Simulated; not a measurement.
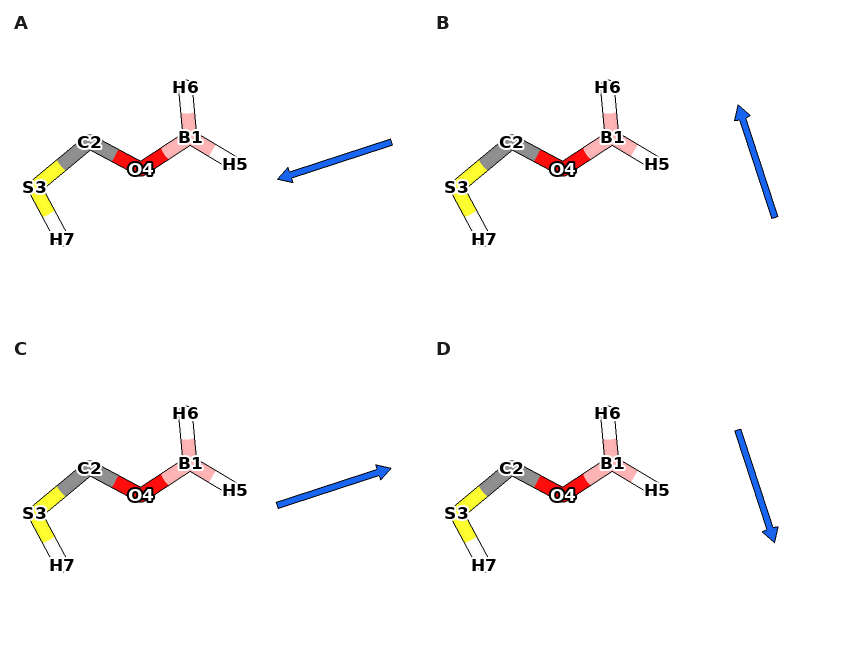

The same molecule four times, each with an arrow. The geometry was computed by an optimisation with PBE0-D4/def2-TZVP. No frequency run is at hand to confirm it as a minimum. Properties computed with RKS PBE0-D4/def2-TZVP.

Question: Which arrow points along the dipole moment, from the negative to the positive end?

Answer: D. The dipole moment is 1.84 D; it points from the side of H6 to the side of H7 (the outermost atoms at the two ends).

The PBE0-D4/def2-TZVP run behind this (7 atoms in its input) took 66 s on 2 threads of Arm Neoverse V2. The host was shared, so the time is rough. The program was a development build.
